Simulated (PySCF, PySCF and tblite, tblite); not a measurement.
# C₈H₆F₆Si: telling isomers apart by computed NMR, part 2 of 4

PySCF and tblite. Atoms count from 0.

## Step 8: GFN2-xTB relaxation, isomer C, conformer 1

The job: settings as JSON, then the geometry in Å.

```
{"job": {"xc": "GFN2-xTB", "basis": "xTB", "kind": "relax"}, "charge": 0, "multiplicity": 1}
F      3.821700    -0.234500    -1.048700
C      3.211500    -0.541500     0.124600
F      3.983100     0.033600     1.107900
F      3.379700    -1.881400     0.283600
C      1.766200    -0.123900     0.182100
C      1.397000     1.120400     0.695400
C      0.064100     1.521900     0.712900
C     -0.948600     0.691200     0.208500
Si    -2.736300     1.318100     0.280700
C     -0.600800    -0.576700    -0.337700
C     -1.621000    -1.547900    -0.920600
F     -2.504500    -1.996000     0.017000
F     -2.367800    -0.995700    -1.907200
F     -1.052500    -2.666600    -1.459900
C      0.761100    -0.946200    -0.344600
H      2.158500     1.793000     1.112100
H     -0.172300     2.499400     1.143600
H     -3.605000     0.281300     0.897300
H     -3.207400     1.621900    -1.090200
H     -2.783800     2.562800     1.102700
H      1.048100    -1.916200    -0.759900
```

Output:

```text
step      E/eV     max force
  0   -1369.36069    1.342
  1   -1369.46321    0.578
  2   -1369.50048    0.566
  3   -1369.52498    0.338
  4   -1369.54011    0.318
  5   -1369.55311    0.273
  6   -1369.56405    0.216
  7   -1369.56984    0.182
  8   -1369.57258    0.115
  9   -1369.57446    0.126
 10   -1369.57627    0.114
 11   -1369.57760    0.085
 12   -1369.57837    0.057
 13   -1369.57890    0.060
 14   -1369.57953    0.069
 15   -1369.58035    0.073
 16   -1369.58114    0.065
 17   -1369.58166    0.044
 18   -1369.58195    0.043
 19   -1369.58215    0.042
 20   -1369.58231    0.025
 21   -1369.58231    0.025
 22   -1369.58238    0.022
 23   -1369.58251    0.022
 24   -1369.58257    0.022
 25   -1369.58275    0.030
 26   -1369.58289    0.027
 27   -1369.58305    0.023
 28   -1369.58319    0.026
 29   -1369.58335    0.027
 30   -1369.58353    0.030
 31   -1369.58373    0.030
 32   -1369.58396    0.031
 33   -1369.58419    0.036
 34   -1369.58438    0.029
 35   -1369.58453    0.025
 36   -1369.58469    0.035
 37   -1369.58490    0.037
 38   -1369.58514    0.039
 39   -1369.58538    0.033
 40   -1369.58559    0.031
 41   -1369.58580    0.043
 42   -1369.58607    0.042
 43   -1369.58637    0.034
 44   -1369.58663    0.037
 45   -1369.58682    0.033
 46   -1369.58699    0.026
 47   -1369.58716    0.028
 48   -1369.58735    0.036
 49   -1369.58756    0.041
 50   -1369.58779    0.040
 51   -1369.58800    0.033
 52   -1369.58817    0.037
 53   -1369.58836    0.033
 54   -1369.58860    0.033
 55   -1369.58883    0.036
 56   -1369.58903    0.036
 57   -1369.58917    0.036
 58   -1369.58927    0.034
 59   -1369.58935    0.019
 60   -1369.58942    0.017
 61   -1369.58948    0.022
 62   -1369.58954    0.031
 63   -1369.58961    0.030
 64   -1369.58968    0.021
 65   -1369.58977    0.021
 66   -1369.58987    0.021
 67   -1369.58997    0.025
 68   -1369.59007    0.021
 69   -1369.59018    0.021
 70   -1369.59030    0.022
 71   -1369.59041    0.022
 72   -1369.59050    0.022
 73   -1369.59057    0.026
 74   -1369.59063    0.026
 75   -1369.59070    0.023
 76   -1369.59079    0.027
 77   -1369.59088    0.023
 78   -1369.59095    0.015
 79   -1369.59099    0.013
 80   -1369.59102    0.014
 81   -1369.59105    0.011
 82   -1369.59108    0.012
 83   -1369.59110    0.010
 84   -1369.59113    0.012
 85   -1369.59114    0.009
 86   -1369.59115    0.007
 87   -1369.59117    0.007
 88   -1369.59118    0.006
 89   -1369.59119    0.007
 90   -1369.59120    0.009
 91   -1369.59122    0.011
 92   -1369.59124    0.010
 93   -1369.59125    0.008
 94   -1369.59126    0.007
 95   -1369.59127    0.006
 96   -1369.59128    0.005
 97   -1369.59128    0.005
 98   -1369.59128    0.003
```

The energy fell by 0.231 eV, and the atoms moved 0.12 Å (root mean square).

## Step 9: Shieldings, isomer C, conformer 1: PBE0/6-31G*

The job: settings as JSON, then the geometry in Å.

```
{"job": {"xc": "PBE0", "basis": "6-31G*", "kind": "nmr", "pop": false}, "charge": 0, "multiplicity": 1}
F      3.771347    -0.223427    -1.030048
C      3.185458    -0.547299     0.138893
F      3.919122     0.033724     1.098746
F      3.340647    -1.870204     0.283459
C      1.743220    -0.123528     0.175432
C      1.393646     1.122070     0.677934
C      0.065150     1.503666     0.680180
C     -0.942019     0.679583     0.186416
Si    -2.748794     1.285350     0.212224
C     -0.554796    -0.560509    -0.320631
C     -1.599030    -1.504542    -0.847054
F     -2.322436    -2.060032     0.143697
F     -2.484878    -0.896536    -1.656778
F     -1.088245    -2.521481    -1.550138
C      0.770024    -0.972314    -0.329446
H      2.155945     1.779054     1.068156
H     -0.201502     2.470124     1.078942
H     -3.622815     0.220109     0.687025
H     -3.079359     1.741161    -1.134967
H     -2.752605     2.402623     1.158481
H      1.043001    -1.940650    -0.720994
```

Output:

```text
coarse grid: 20552 points
cycle   1  E = -1195.7233403516  dE =  2.761e+00  |g| = 1.254e+00  |ddm| = 4.863e+00
cycle   2  E = -1195.4219666639  dE =  3.014e-01  |g| = 1.876e+00  |ddm| = 1.998e+00
cycle   3  E = -1196.0000125028  dE = -5.780e-01  |g| = 1.056e-01  |ddm| = 1.261e+00
cycle   4  E = -1196.0012073077  dE = -1.195e-03  |g| = 8.336e-02  |ddm| = 2.096e-01
cycle   5  E = -1196.0031061332  dE = -1.899e-03  |g| = 1.540e-02  |ddm| = 9.762e-02
cycle   6  E = -1196.0031665648  dE = -6.043e-05  |g| = 3.877e-03  |ddm| = 2.035e-02
cycle   7  E = -1196.0031700965  dE = -3.532e-06  |g| = 8.757e-04  |ddm| = 4.580e-03
final grid: 203448 points
cycle   8  E = -1195.9568010614  dE = -5.699e-05  |g| = 1.065e-02  |ddm| = 3.949e-02
cycle   9  E = -1195.9567839925  dE =  1.707e-05  |g| = 1.474e-02  |ddm| = 2.240e-02
cycle  10  E = -1195.9568241205  dE = -4.013e-05  |g| = 9.925e-04  |ddm| = 1.244e-02
cycle  11  E = -1195.9568243088  dE = -1.884e-07  |g| = 5.260e-04  |ddm| = 1.528e-03
cycle  12  E = -1195.9568243807  dE = -7.191e-08  |g| = 1.305e-04  |ddm| = 6.616e-04
cycle  13  E = -1195.9568243846  dE = -3.835e-09  |g| = 3.908e-05  |ddm| = 1.621e-04
cycle  14  E = -1195.9568243849  dE = -3.588e-10  |g| = 1.016e-05  |ddm| = 4.784e-05
converged SCF energy = -1195.9568243849

GIAO shielding tensors (ppm)
atom      isotropic    diamagn.    paramagn.     s11        s22        s33       span
  0 F      254.903     471.199    -216.296    176.256    252.058    336.394    160.139
  1 C       70.509     247.073    -176.564     64.427     67.464     79.635     15.209
  2 F      281.615     471.594    -189.978    212.784    275.219    356.843    144.059
  3 F      279.245     475.039    -195.794    212.575    270.946    354.216    141.641
  4 C       66.755     261.713    -194.958    -14.736     45.829    169.172    183.908
  5 C       73.909     261.131    -187.222    -18.682     51.733    188.676    207.358
  6 C       63.871     260.785    -196.914    -34.947     49.957    176.602    211.548
  7 C       66.314     257.784    -191.470    -12.363      9.544    201.761    214.124
  8 Si     448.602     885.315    -436.713    399.677    467.783    478.346     78.669
  9 C       63.310     262.090    -198.781    -25.305     49.504    165.730    191.035
 10 C       70.191     247.432    -177.241     64.381     65.634     80.559     16.179
 11 F      260.689     474.209    -213.520    188.461    253.198    340.406    151.945
 12 F      271.573     474.834    -203.261    195.259    268.391    351.069    155.810
 13 F      286.265     474.777    -188.511    215.728    284.724    358.344    142.616
 14 C       76.494     264.672    -188.177    -14.275     53.488    190.271    204.546
 15 H       24.537      30.255      -5.718     19.889     23.944     29.779      9.890
 16 H       24.434      31.650      -7.216     19.514     24.444     29.344      9.830
 17 H       27.311      30.270      -2.959     22.484     28.443     31.006      8.521
 18 H       27.477      30.260      -2.783     23.689     26.425     32.316      8.626
 19 H       27.765      30.212      -2.447     23.324     27.141     32.831      9.507
 20 H       24.304      33.204      -8.900     18.557     22.148     32.208     13.651
```

It took 51 s on 1 thread of Arm Neoverse V2, shared host; peak memory 1.3 GiB.

Key values: HOMO -8.07 eV, LUMO -1.43 eV; dipole 2.17 D.

## Step 10: The ensemble, isomer C: properties at PBE0/6-31G*

The job: settings as JSON, then the geometry in Å.

```
{"job": {"study": "conf", "smiles": "FC(F)(F)c1ccc([SiH3])c(C(F)(F)F)c1", "search": {"seed": 8563, "n_embed": 45, "ff_keep": 10, "window": 2.5, "nmax": 2, "temps": [250, 298.15, 350], "t_ref": 298.15, "order": 0.001}, "level": {"nmr": {"xc": "PBE0", "basis": "6-31G*"}}, "kind": "conf"}, "charge": 0, "multiplicity": 1}
F      3.771347    -0.223427    -1.030048
C      3.185458    -0.547299     0.138893
F      3.919122     0.033724     1.098746
F      3.340647    -1.870204     0.283459
C      1.743220    -0.123528     0.175432
C      1.393646     1.122070     0.677934
C      0.065150     1.503666     0.680180
C     -0.942019     0.679583     0.186416
Si    -2.748794     1.285350     0.212224
C     -0.554796    -0.560509    -0.320631
C     -1.599030    -1.504542    -0.847054
F     -2.322436    -2.060032     0.143697
F     -2.484878    -0.896536    -1.656778
F     -1.088245    -2.521481    -1.550138
C      0.770024    -0.972314    -0.329446
H      2.155945     1.779054     1.068156
H     -0.201502     2.470124     1.078942
H     -3.622815     0.220109     0.687025
H     -3.079359     1.741161    -1.134967
H     -2.752605     2.402623     1.158481
H      1.043001    -1.940650    -0.720994
```

Output:

```text
conformer  sym    E(xTB)   E(DFT)   G(298.15 K)  weight  dipole/D
    1     C1      0.000    0.000    0.000   1.0000    2.169

mean shielding (ppm) by class
class atoms           250 K   298.15 K      350 K
  0 F  0,2,3        271.921    271.921    271.921
  1 C  1             70.509     70.509     70.509
  2 C  4             66.755     66.755     66.755
  3 C  5             73.909     73.909     73.909
  4 C  6             63.871     63.871     63.871
  5 C  7             66.314     66.314     66.314
  6 Si 8            448.602    448.602    448.602
  7 C  9              63.31      63.31      63.31
  8 C  10            70.191     70.191     70.191
  9 F  11,12,13     272.842    272.842    272.842
 10 C  14            76.494     76.494     76.494
 11 H  15            24.537     24.537     24.537
 12 H  16            24.434     24.434     24.434
 13 H  17,18,19      27.518     27.518     27.518
 14 H  20            24.304     24.304     24.304
```

The search (ETKDG and KDG, MMFF94s, GFN2-xTB) embedded 45 structures, kept 2 distinct ones after the force field and 1 after xTB; 1 was carried on (window 2.5 kcal/mol at the search's own energies). Energies: PBE0/6-31G* with D3(BJ).

The conformers at 298 K:

| no. | group | mirror pair | ΔE xTB | ΔE DFT | ΔG | weight (%) | μ (D) | A, B, C (GHz) |
| --- | --- | --- | --- | --- | --- | --- | --- | --- |
| 1 | C1 | no | 0.00 | 0.00 | 0.00 | 100.0 | 2.17 | 0.92, 0.32, 0.26 |

Energies in kcal/mol. ΔG holds xTB vibrations and rotation, symmetry numbers and mirror pairs.

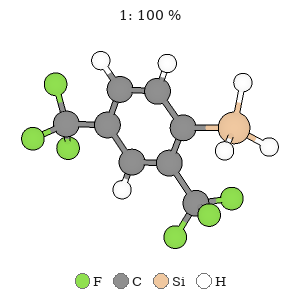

The one conformer.

Shifts against references run at the same level (13C TMS 196.4, 19F CFCl3 192.5, 29Si TMS 415.5, 1H TMS 32.41 ppm of shielding), by class of atoms, at 298 K:

| atoms | environment | average |
| --- | --- | --- |
| C9 | substituted aromatic carbon | 133.1 |
| C6 | aromatic CH | 132.5 |
| C7 | substituted aromatic carbon | 130.1 |
| C4 | substituted aromatic carbon | 129.6 |
| C10 | CF3 carbon | 126.2 |
| C1 | CF3 carbon | 125.9 |
| C5 | aromatic CH | 122.5 |
| C14 | aromatic CH | 119.9 |
| H20 | hydrogen on an aromatic CH | 8.11 |
| H16 | hydrogen on an aromatic CH | 7.98 |
| H15 | hydrogen on an aromatic CH | 7.88 |
| H17, H18, H19 | hydrogen on a silicon bonded to C | 4.89 |
| F0, F2, F3 | fluorine of a CF3 group | -79.4 |
| F11, F12, F13 | fluorine of a CF3 group | -80.3 |
| Si8 | silicon bonded to C, 3 H | -33.1 |

Effective distances for nuclear Overhauser effects, ⟨r⁻⁶⟩^(−1/6) over all pairs of two classes (Å): H15···H16 2.46; H16···H17 2.99.

## Step 11: GFN2-xTB relaxation, isomer D, conformer 1

The job: settings as JSON, then the geometry in Å.

```
{"job": {"xc": "GFN2-xTB", "basis": "xTB", "kind": "relax"}, "charge": 0, "multiplicity": 1}
F     -1.953500     3.167200     0.344200
C     -0.639300     2.878000     0.272700
F     -0.071900     3.391400     1.415300
F     -0.137000     3.613500    -0.760100
C     -0.353000     1.394500     0.139600
C      0.970400     0.946700     0.010000
C      1.276600    -0.417300    -0.125800
Si     3.062400    -1.001200    -0.271200
C      0.217100    -1.344300    -0.136200
C     -1.127600    -0.916900    -0.023600
C     -2.254200    -1.924000    -0.025300
F     -3.406900    -1.435300    -0.558700
F     -2.573900    -2.333800     1.243700
F     -1.959400    -3.052300    -0.731500
C     -1.395200     0.463400     0.116800
H      1.776400     1.688200     0.040300
H      3.187900    -1.876000    -1.465600
H      3.424700    -1.783900     0.936900
H      3.957200     0.170000    -0.406300
H      0.419400    -2.408100    -0.231300
H     -2.429200     0.797000     0.215700
```

Output:

```text
step      E/eV     max force
  0   -1369.38183    1.250
  1   -1369.47568    0.443
  2   -1369.50394    0.496
  3   -1369.51944    0.249
  4   -1369.52821    0.214
  5   -1369.53637    0.182
  6   -1369.54316    0.154
  7   -1369.54776    0.154
  8   -1369.55038    0.093
  9   -1369.55155    0.071
 10   -1369.55210    0.043
 11   -1369.55247    0.037
 12   -1369.55247    0.037
 13   -1369.55265    0.035
 14   -1369.55299    0.035
 15   -1369.55312    0.032
 16   -1369.55339    0.031
 17   -1369.55353    0.028
 18   -1369.55366    0.040
 19   -1369.55376    0.038
 20   -1369.55384    0.023
 21   -1369.55390    0.022
 22   -1369.55395    0.015
 23   -1369.55399    0.018
 24   -1369.55402    0.010
 25   -1369.55403    0.009
 26   -1369.55404    0.008
 27   -1369.55406    0.014
 28   -1369.55409    0.017
 29   -1369.55412    0.012
 30   -1369.55414    0.009
 31   -1369.55416    0.009
 32   -1369.55417    0.008
 33   -1369.55419    0.009
 34   -1369.55420    0.006
 35   -1369.55421    0.006
 36   -1369.55421    0.004
```

Gain 0.172 eV; displacement 0.04 Å root mean square.

## Step 12: Shieldings, isomer D, conformer 1: PBE0/6-31G*

The job: settings as JSON, then the geometry in Å.

```
{"job": {"xc": "PBE0", "basis": "6-31G*", "kind": "nmr", "pop": false}, "charge": 0, "multiplicity": 1}
F     -1.927273     3.145793     0.346558
C     -0.627862     2.839574     0.279704
F     -0.057239     3.339235     1.391041
F     -0.118392     3.544011    -0.746690
C     -0.365249     1.365836     0.131603
C      0.952564     0.941639     0.017635
C      1.261110    -0.404896    -0.119248
Si     3.055249    -1.007007    -0.270469
C      0.210347    -1.315733    -0.137497
C     -1.104970    -0.890607    -0.027951
C     -2.220665    -1.900144    -0.021884
F     -3.356579    -1.420357    -0.545364
F     -2.520882    -2.304375     1.227301
F     -1.917751    -3.009564    -0.711171
C     -1.410058     0.456477     0.112484
H      1.742835     1.677561     0.035440
H      3.133219    -1.859262    -1.456035
H      3.368710    -1.765787     0.940001
H      3.911061     0.169838    -0.399004
H      0.417272    -2.370215    -0.244788
H     -2.434368     0.784926     0.197861
```

Output:

```text
coarse grid: 20552 points
cycle   1  E = -1195.7221491380  dE =  2.739e+00  |g| = 1.263e+00  |ddm| = 4.856e+00
cycle   2  E = -1195.4149587200  dE =  3.072e-01  |g| = 1.890e+00  |ddm| = 2.016e+00
cycle   3  E = -1196.0017234743  dE = -5.868e-01  |g| = 1.118e-01  |ddm| = 1.276e+00
cycle   4  E = -1196.0031368529  dE = -1.413e-03  |g| = 8.638e-02  |ddm| = 2.130e-01
cycle   5  E = -1196.0051742744  dE = -2.037e-03  |g| = 1.635e-02  |ddm| = 9.957e-02
cycle   6  E = -1196.0052434459  dE = -6.917e-05  |g| = 3.563e-03  |ddm| = 2.060e-02
cycle   7  E = -1196.0052464186  dE = -2.973e-06  |g| = 5.964e-04  |ddm| = 4.017e-03
final grid: 203448 points
cycle   8  E = -1195.9573622638  dE = -5.680e-05  |g| = 1.018e-02  |ddm| = 3.895e-02
cycle   9  E = -1195.9573482212  dE =  1.404e-05  |g| = 1.387e-02  |ddm| = 2.077e-02
cycle  10  E = -1195.9573835805  dE = -3.536e-05  |g| = 6.620e-04  |ddm| = 1.134e-02
cycle  11  E = -1195.9573836662  dE = -8.573e-08  |g| = 3.172e-04  |ddm| = 9.397e-04
cycle  12  E = -1195.9573836880  dE = -2.172e-08  |g| = 1.078e-04  |ddm| = 3.973e-04
cycle  13  E = -1195.9573836906  dE = -2.680e-09  |g| = 4.190e-05  |ddm| = 1.495e-04
cycle  14  E = -1195.9573836911  dE = -4.784e-10  |g| = 8.216e-06  |ddm| = 5.275e-05
converged SCF energy = -1195.9573836911

GIAO shielding tensors (ppm)
atom      isotropic    diamagn.    paramagn.     s11        s22        s33       span
  0 F      291.477     472.940    -181.463    219.893    294.420    360.117    140.224
  1 C       70.549     246.895    -176.346     64.929     67.186     79.532     14.603
  2 F      260.609     473.224    -212.616    189.007    250.914    341.905    152.898
  3 F      262.333     473.401    -211.068    192.179    251.495    343.326    151.147
  4 C       68.505     262.002    -193.497    -13.366     50.059    168.823    182.189
  5 C       63.849     263.473    -199.624    -35.106     46.973    179.681    214.787
  6 C       69.033     256.523    -187.489    -13.383     20.616    199.867    213.250
  7 Si     448.496     885.010    -436.513    398.902    458.961    487.627     88.725
  8 C       65.811     263.865    -198.054    -31.670     45.187    183.916    215.586
  9 C       69.213     261.999    -192.785    -12.448     51.079    169.009    181.457
 10 C       70.452     246.748    -176.295     64.442     67.252     79.663     15.222
 11 F      279.503     473.511    -194.008    212.861    271.665    353.984    141.123
 12 F      254.835     471.840    -217.006    176.048    252.126    336.329    160.281
 13 F      281.139     474.307    -193.168    212.711    274.641    356.064    143.353
 14 C       75.905     263.997    -188.092    -12.959     48.921    191.753    204.712
 15 H       24.231      32.981      -8.749     19.237     22.283     31.174     11.936
 16 H       27.515      30.055      -2.540     23.654     26.516     32.374      8.721
 17 H       27.514      30.001      -2.487     24.123     25.955     32.463      8.340
 18 H       27.653      30.058      -2.405     23.454     27.259     32.246      8.791
 19 H       24.270      33.100      -8.830     18.798     22.562     31.449     12.651
 20 H       24.398      32.186      -7.788     18.848     22.501     31.847     12.999
```

Wall time 50 s (1 thread of Arm Neoverse V2, shared host); peak memory 1.1 GiB.

This run: HOMO -8.09 eV, LUMO -1.23 eV; dipole 2.28 D.

## Step 13: Boltzmann average, isomer D: properties at PBE0/6-31G*

The job: settings as JSON, then the geometry in Å.

```
{"job": {"study": "conf", "smiles": "FC(F)(F)c1cc([SiH3])cc(C(F)(F)F)c1", "search": {"seed": 8563, "n_embed": 45, "ff_keep": 10, "window": 2.5, "nmax": 2, "temps": [250, 298.15, 350], "t_ref": 298.15, "order": 0.001}, "level": {"nmr": {"xc": "PBE0", "basis": "6-31G*"}}, "kind": "conf"}, "charge": 0, "multiplicity": 1}
F     -1.927273     3.145793     0.346558
C     -0.627862     2.839574     0.279704
F     -0.057239     3.339235     1.391041
F     -0.118392     3.544011    -0.746690
C     -0.365249     1.365836     0.131603
C      0.952564     0.941639     0.017635
C      1.261110    -0.404896    -0.119248
Si     3.055249    -1.007007    -0.270469
C      0.210347    -1.315733    -0.137497
C     -1.104970    -0.890607    -0.027951
C     -2.220665    -1.900144    -0.021884
F     -3.356579    -1.420357    -0.545364
F     -2.520882    -2.304375     1.227301
F     -1.917751    -3.009564    -0.711171
C     -1.410058     0.456477     0.112484
H      1.742835     1.677561     0.035440
H      3.133219    -1.859262    -1.456035
H      3.368710    -1.765787     0.940001
H      3.911061     0.169838    -0.399004
H      0.417272    -2.370215    -0.244788
H     -2.434368     0.784926     0.197861
```

Output:

```text
conformer  sym    E(xTB)   E(DFT)   G(298.15 K)  weight  dipole/D
    1     C1      0.000    0.000    0.000   1.0000    2.275

mean shielding (ppm) by class
class atoms           250 K   298.15 K      350 K
  0 F  0,2,3        271.649    271.649    271.649
  1 C  1,10          70.501     70.501     70.501
  2 C  4,9           68.859     68.859     68.859
  3 C  5,8            64.83      64.83      64.83
  4 C  6             69.033     69.033     69.033
  5 Si 7            448.497    448.497    448.497
  6 C  14            75.905     75.905     75.905
  7 H  15,19          24.25      24.25      24.25
  8 H  16,17,18      27.561     27.561     27.561
  9 H  20            24.398     24.398     24.398
```

The search (ETKDG and KDG, MMFF94s, GFN2-xTB) embedded 45 structures, kept 4 distinct ones after the force field and 1 after xTB; 1 was carried on (window 2.5 kcal/mol at the search's own energies). Energies: PBE0/6-31G* with D3(BJ).

The conformers at 298 K:

| no. | group | mirror pair | ΔE xTB | ΔE DFT | ΔG | weight (%) | μ (D) | A, B, C (GHz) |
| --- | --- | --- | --- | --- | --- | --- | --- | --- |
| 1 | C1 | no | 0.00 | 0.00 | 0.00 | 100.0 | 2.27 | 0.57, 0.38, 0.25 |

Energies in kcal/mol. ΔG holds xTB vibrations and rotation, symmetry numbers and mirror pairs.

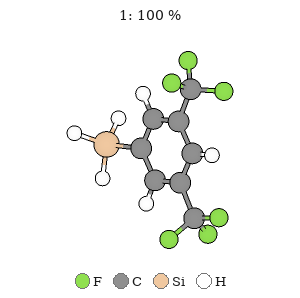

The one conformer.

Shifts against references run at the same level (13C TMS 196.4, 19F CFCl3 192.5, 29Si TMS 415.5, 1H TMS 32.41 ppm of shielding), by class of atoms, at 298 K:

| atoms | environment | average |
| --- | --- | --- |
| C5, C8 | aromatic CH | 131.6 |
| C4, C9 | substituted aromatic carbon | 127.5 |
| C6 | substituted aromatic carbon | 127.4 |
| C1, C10 | CF3 carbon | 125.9 |
| C14 | aromatic CH | 120.5 |
| H15, H19 | hydrogen on an aromatic CH | 8.16 |
| H20 | hydrogen on an aromatic CH | 8.01 |
| H16, H17, H18 | hydrogen on a silicon bonded to C | 4.85 |
| F0, F2, F3 and 3 more | fluorine of a CF3 group | -79.1 |
| Si7 | silicon bonded to C, 3 H | -33.0 |

Effective distances for nuclear Overhauser effects, ⟨r⁻⁶⟩^(−1/6) over all pairs of two classes (Å): H15···H16 3.20.

(Continued in part 3 of 4.)
